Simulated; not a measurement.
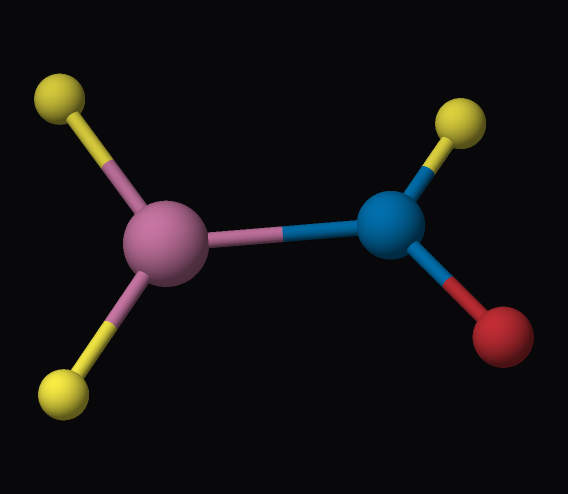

Figure made from data computed with an electronic-structure code.

Every bond is drawn as one stick, whatever its order. Colours: fluorine red, carbon blue, aluminium pink, hydrogen yellow.

Charge −1, singlet.

### What is the molecular formula?

CH3AlF(-), 6 atoms: 1 carbon, 3 hydrogen, 1 aluminium and 1 fluorine.

### How many atoms are distinct by symmetry?

6: 1 F, 1 C, 1 Al, 1 H, 1 H, 1 H.

### Which point group does it belong to?

Cs.

### Count the bonded pairs by element.

2 Al–H, 1 C–F, 1 C–Al, 1 C–H. Sticks follow a distance rule.

The PBE0-D4/def2-TZVPD run behind this (6 atoms in its input) needed 22 s (wall time) on 2 threads of Arm Neoverse V2. The host was shared, so the time is rough. The program was a development build.
